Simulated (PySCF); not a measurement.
## Frequency calculation of BH$_{4}$O (charge −1)

System: BH$_{4}$O, charge −1.
Method: HF/BFD-VDZ, RHF, core potentials bfd (PySCF 2.14.0).

The geometry was optimised with HF/BFD-VDZ symmetrised.

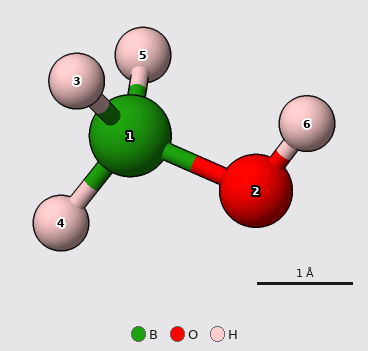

Fig. 1: The structure (ball-and-stick view, seen at a tilt; atoms are numbered from 1 in the order of the input). Bond lengths as drawn: B–H 1.24 to 1.26 Å, B–O 1.50 Å and H–O 0.94 Å.

**Results in brief**

```json
{"quantity": "outcome", "value": "converged"}
{"quantity": "total energy", "value": "−20.818463 hartree"}
{"quantity": "basis functions", "value": "46"}
{"quantity": "HOMO", "value": "−3.85 eV"}
{"quantity": "LUMO", "value": "11.37 eV"}
{"quantity": "zero-point energy", "value": "0.043130 hartree"}
{"quantity": "wavenumbers, lowest and highest", "value": "265 and 4100 cm⁻¹"}
{"quantity": "hardware", "value": "1 thread of AMD EPYC (Zen 3), 189 GiB of memory available, shared host"}
{"quantity": "wall time", "value": "97 s"}
{"quantity": "peak memory", "value": "0.21 GiB"}
```

**Notes**

Also noted for this run: dipole of an ion depends on the origin.

**Input (calc.py)**
```python
# [BH3-]O
import numpy
from pyscf import gto, symm
from pyscf.hessian import thermo

mol = gto.M(
    atom='''
B       -0.065543      -0.604167      -0.511299
O        0.038593       0.570926       0.415932
H        1.057340      -1.138246      -0.702680
H       -0.515714      -0.212381      -1.599486
H       -0.831213      -1.488010      -0.047338
H        0.380001       0.256319       1.231387
''',
    verbose=3,
    basis='bfd-vdz',
    max_memory=1860,
    charge=-1,
    ecp='bfd',
)

mf = mol.RHF()
mf = mf.density_fit(auxbasis='cc-pvtz-jkfit')
mf.kernel()

e_final = mf.e_tot
print('E(%s) = %.9f' % ('HF', e_final))
hess = mf.Hessian().kernel()
modes = thermo.harmonic_analysis(mol, hess)
print('frequencies (1/cm)', numpy.round(modes['freq_wavenumber'], 1))
symm.geom.TOLERANCE = 1e-3  # for the symmetry number
th = thermo.thermo(mf, modes['freq_au'], 500, 101325)
thermo.dump_thermo(mol, th)
```

Launched with:
```bash
OMP_NUM_THREADS=1 python calc.py
```

**What the program printed**
```
converged SCF energy = -20.818463457135
E(HF) = -20.818463457
frequencies (1/cm) [ 264.7  890.   909.5 1033.6 1225.2 1264.9 1288.3 1311.5 2138.9 2200.7
 2304.1 4100.4]
temperature 500.0000 [K]
pressure 101325.00 [Pa]
Rotational constants [GHz] 103.06351 22.47044 21.74326
Symmetry number 1
Zero-point energy (ZPE) 0.04313 [Eh]   113238.125 [J/mol]
                           tot       elec      trans        rot        vib
Entropy [J/mol/K]       271.602      0.000    162.256     87.600     21.745
Cv [J/mol/K]             60.659      0.000     12.472     12.472     35.716
Cp [J/mol/K]             68.973      0.000     20.786     12.472     35.716
Internal energy [J/mol]                      6235.845   6235.845 120171.939
Internal energy [Eh]   -20.76794  -20.81846
Enthalpy [J/mol]                            10393.075   6235.845 120171.939
Enthalpy [Eh]          -20.76636
Gibbs free energy [J/mol]                  -70734.919 -37564.395 109299.378
Gibbs free energy [Eh] -20.81808
```

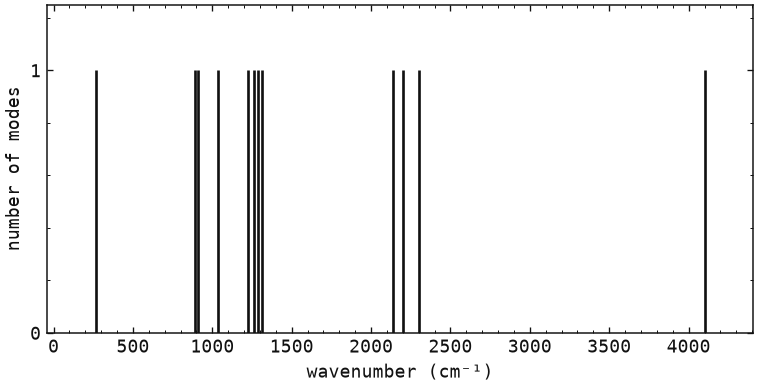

Fig. 2: Harmonic vibrational wavenumbers from the force constants; neighbouring modes closer than 17 cm⁻¹ are counted in one stick. 12 modes from 265 to 4100 cm⁻¹, none imaginary.

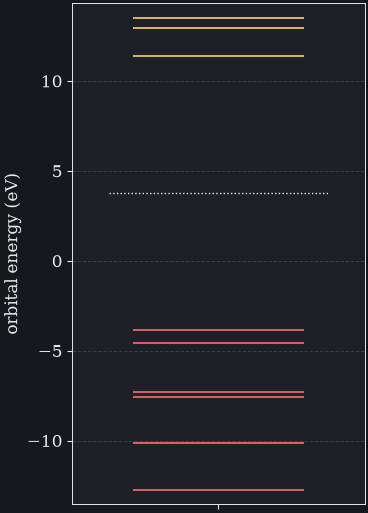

Fig. 3: Orbital energies near the frontier; the dotted line parts filled from empty levels, and levels within 0.02 eV of each other stand side by side. Highest filled −3.85 eV, lowest empty 11.37 eV, 15.22 eV apart.
